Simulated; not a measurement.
**O⁺: atomic calculation**

System: the oxygen ion O⁺ in the configuration [He] 2s2 2p1 3p2 (high spin).
Method: scalar-relativistic Kohn-Sham, PBE, spin-polarised, spherical densities, finite nucleus (the in-house radial solver).

**Input file**
```
Z 8
configuration [He] 2s2 2p1 3p2 3s0 3d0
relativity scalar-relativistic
functional pbe,pbe
spin polarised
nucleus finite rms 2.6991 fm
c 137.035999084
```

Energies in input and log are in hartree, lengths in bohr (the nuclear radius in fm).

Launched within a batch (the task file carries these settings):
```bash
python <driver script> task.json out
```

**The program's output**
```
1s      1   1.0000         -20.82440578
2s      1   1.0000          -2.27553039
2p      1   1.0000          -1.74134251
3p      1   2.0000          -0.35193524
3s      1   0.0000          -0.46618901
3d      1   0.0000          -0.21104087
1s      2   1.0000         -20.77607373
2s      2   1.0000          -2.15979325
2p      2   0.0000          -1.61977998
3p      2   0.0000          -0.22756246
3s      2   0.0000          -0.34980977
3d      2   0.0000          -0.09636253
Etot -72.36487300270036
Ekin 72.33554449456742
Encl -163.468106381037
Eh 25.882139022989534
Exc -7.114450139220322
err 8.877353816355614e-10
it 18
```

**Orbitals**

```tsv
orbital	occupation	energy (eV)	⟨r⟩ (bohr)	outer maximum (bohr)
1s up	1	−566.661	0.1994	0.129
1s down	1	−565.346	0.1990	0.129
2s up	1	−61.920	0.9824	0.807
2s down	1	−58.771	0.9952	0.814
2p up	1	−47.384	0.9290	0.706
2p down	0	−44.076	0.9467	0.716
3s up	0	−12.686	3.042	2.73
3p up	2	−9.577	3.307	2.93
3d up	0	−5.743	3.661	3.06
```

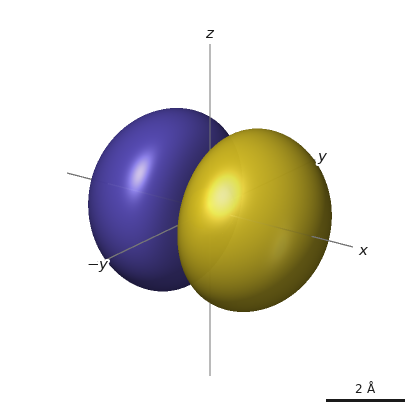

One occupied orbital of up spin is shown. The surface of constant |ψ| that holds about 95 % of the electron is drawn, yellow where ψ is positive and blue where it is negative. The radial function comes from the spherical calculation and is multiplied by a real spherical harmonic; the overall sign is chosen so that the largest lobe of P(r) is positive; at the scalar-relativistic level it is the large component. It is 3p(x) of up spin. It has the nodal plane yz and 1 radial node, at r = 1.20 bohr; the inner lobes are mostly hidden by the outer ones. The outermost maximum of P² lies at 2.93 bohr, ⟨r⟩ = 3.31 bohr, 90 % of the charge lies within 4.92 bohr, and the eigenvalue is −9.58 eV, with 2 electrons in the shell for this spin.

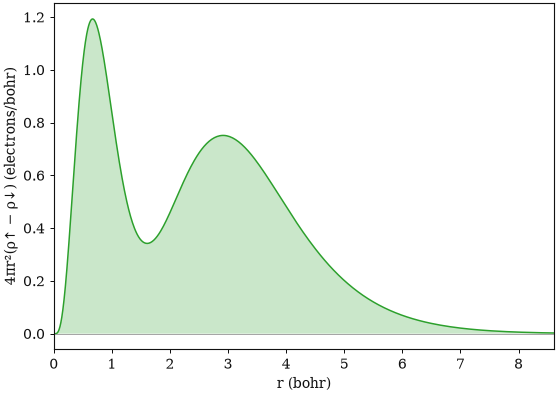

The radial spin density. The curve integrates to 3 unpaired electrons, held by 2p (+1) and 3p (+2). Its largest value, 1.19 electrons/bohr, lies near r = 0.67 bohr. Regions of the opposite sign are negligible.

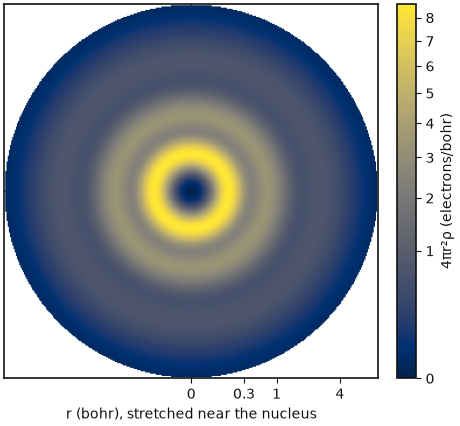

The radial density 4πr²ρ as a disc about the nucleus, with the radius drawn as r to the power 0.4. There are 3 maxima, at r = 0.128, 0.763 and 2.88 bohr, parted by minima at 0.439 and 2.01 bohr, inside which lie 2.2 and 5.2 electrons.

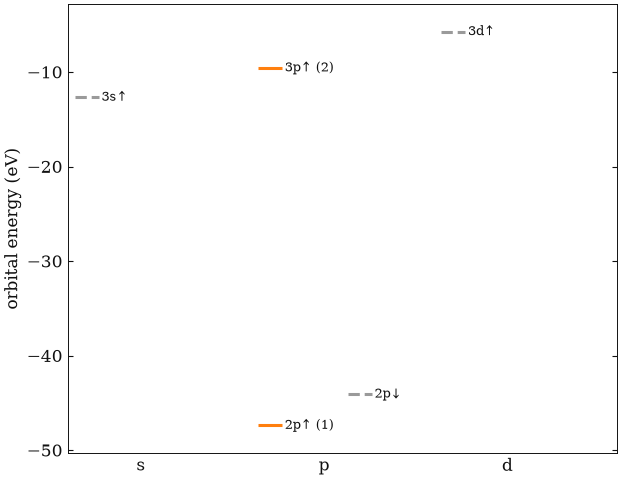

The outer levels are drawn by angular momentum (occupations in brackets, up spins at the left of each column and down spins at the right, empty levels dashed). The highest occupied level is 3p up at −9.58 eV. From the top down the occupied levels run 3p up (−9.58 eV), 2p up (−47.4 eV). The lowest empty level drawn is 2p down at −44.1 eV. The largest exchange splitting (down less up) among the shells drawn in both spins is that of 2p, 3.31 eV. The order isn't aufbau: the empty 2p down and 3s up levels lie under the highest occupied one.

**Key numbers**

| quantity | value |
| --- | --- |
| outcome | converged |
| total energy | −72.364873 hartree |
| kinetic energy | 72.335544 hartree |
| electron–nucleus energy | −163.468106 hartree |
| Hartree energy | 25.882139 hartree |
| exchange–correlation energy | −7.114450 hartree |
| radius at density 0.001 e/bohr³ | 4.68 bohr |
| SCF iterations | 18 |
| hardware | 1 CPU thread, shared host |

The run behind this took 0.12 s (wall time) on one thread (processor not recorded).
